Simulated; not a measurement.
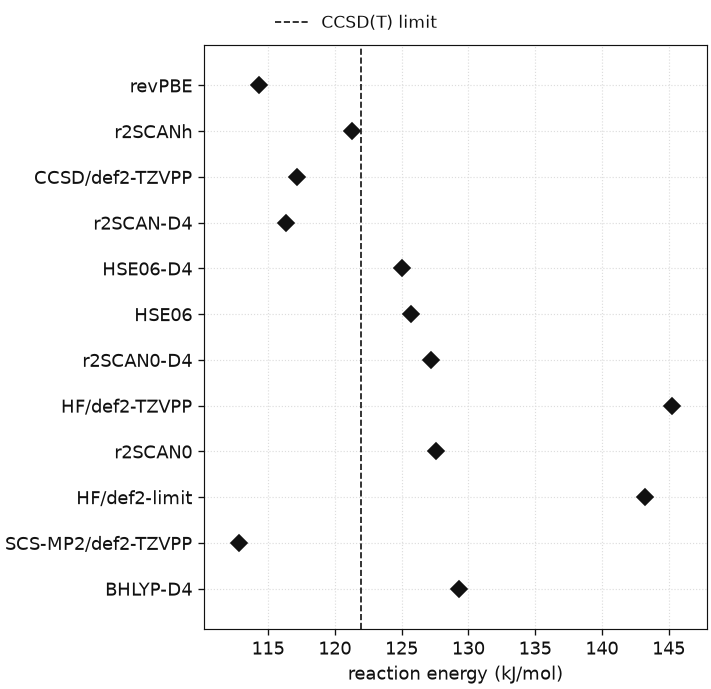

Electronic reaction energy of ZnBrCl ([Cl][Zn][Br]) + CH₄O (CO) → CH₃ClOZn (C[O][Zn][Cl]) + HBr (Br) (SMILES in brackets) at several levels (functionals in def2-TZVPP unless a basis is named), isolated molecules at PBE0-D4 triple-zeta geometries, minima by their frequencies, no zero-point or thermal terms. The line is frozen-core CCSD(T) at the basis limit (MP2 extrapolated from triple and quadruple zeta, plus CCSD(T) less MP2 in a smaller set). Choice of cores on heavy atoms: Zn/Cu 3s3p. No dispersion term is added to revPBE, r2SCANh, HSE06 and r2SCAN0. The distance of CCSD/def2-TZVPP and SCS-MP2/def2-TZVPP to the limit includes basis error. The limit lies 8.6 kJ/mol from CCSD(T)/def2-TZVPP, so the line itself is uncertain by a part of that.

Q: Which level comes closest to the line (CCSD(T) limit), and which misses most?

A: Closest r2SCANh (121.3 kJ/mol), against 122.0 kJ/mol; farthest HF/def2-TZVPP (145.3 kJ/mol).

Q: What do zero-point energy and temperature add?

A: Zero-point change −13.1 kJ/mol; at 298.15 K and 1 bar the CCSD(T) limit plus thermal terms gives an enthalpy of reaction of 110.3 and a free energy of 110.0 kJ/mol (harmonic PBE0-D4 modes, ideal gas).

Caveats: no scalar relativity up to krypton; outer-core shells are correlated without core-valence functions, which makes the correlated values less sure; one conformer of each flexible molecule.
